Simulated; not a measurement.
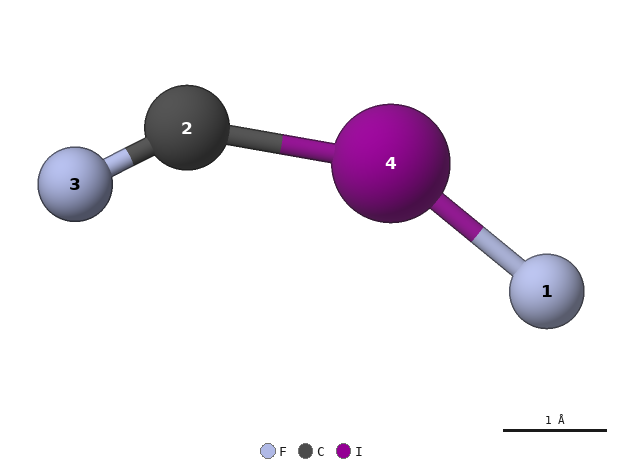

The atoms are numbered. Charge +1, singlet. Computed geometry: PBE-D4/def2-SVP optimisation. No frequency run is at hand to confirm it as a minimum.

Estimate the angles F3–C2–I4, F1–I4–C2.

| angle | degrees |
| --- | --- |
| F3–C2–I4 | 143.4 |
| F1–I4–C2 | 150.5 |

The calculation behind this (4 atoms in its input) took 7.5 s (wall time) on 2 threads of Intel Xeon Platinum 8259CL. The host was shared, and the program was a development build.
